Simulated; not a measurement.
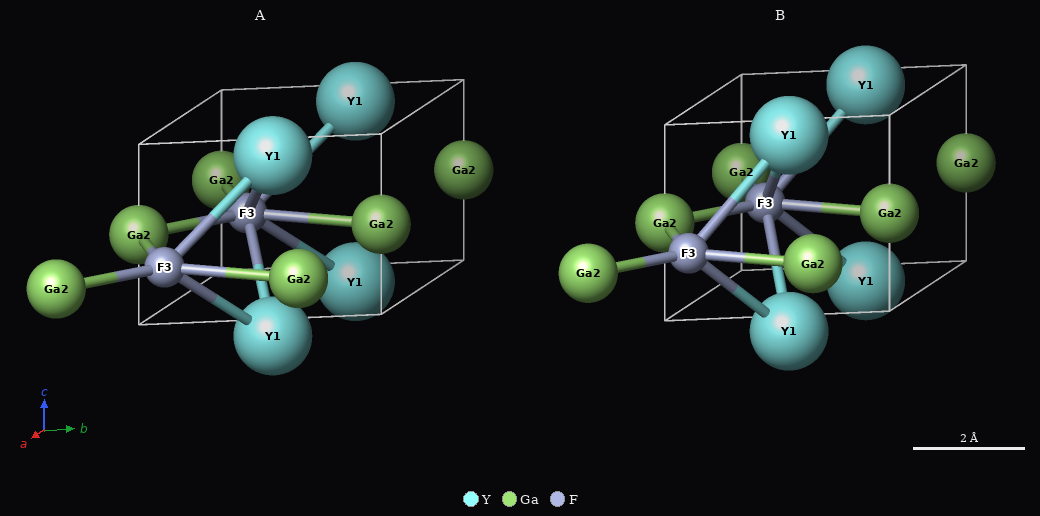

Two geometries of crystalline YGaF (a generated structure, set up in P-6m2) (coarse preliminary run), drawn at one scale. One is the start of a relaxation, the other its converged end. Style: ball-and-stick. Shown: the cell of the calculation, repeated 2 × 1 × 1 with one cell outlined, slightly off an axis.

All numbers below come from DFT PBE, scalar-relativistic, plane waves, PAW. Set-up: plane-wave cutoff 420 eV; k-point mesh 6 × 6 × 6; occupations gaussian; smearing width 0.1 eV; no spin polarisation; cell and atoms relaxed; force threshold 0.04 eV/Å; at most 70 steps.

**Which of the two is the end point?**

Structure A is the relaxed one. No atom moves by more than 0.005 Å relative to the cell. The drawn cell changes as follows: a = b 4.136 → 4.461 Å (+7.9 %), c 3.650 → 3.361 Å (−7.9 %); the volume changes by +7.1 %. Among the contacts that change: Y1–Y1 3.650 → 3.361 Å, Ga2–F3 2.388 → 2.575 Å, Y1–Ga2 3.005 → 3.075 Å, Y1–F3 3.005 → 3.075 Å. Among the angles between lasting bonds that change: F3–Y1–F3 74.8° → 66.3°, Y1–F3–Y1 74.8° → 66.3°, Y1–F3–Y1 87.0° → 93.0°. The space group stays P-6m2 (No. 187). After 6 accepted moves (9 points after the start) the energy has fallen by 74.5 meV per atom. All forces vanish by symmetry, so only the cell relaxes. The pressure goes from 6.80 to 0.10 GPa. The line search rejected the trial step at point 5 of the run, counted from 0. At 2 points the geometry stayed and the basis and grid were re-selected for the new cell (energy shift of 7.2 meV per atom at most each time). Cost: 40 s on 1 thread of Intel(R) Xeon(R) Platinum 8259CL CPU @ 2.50GHz (Skylake/Cascade Lake) (shared host), peak memory 0.43 GiB.
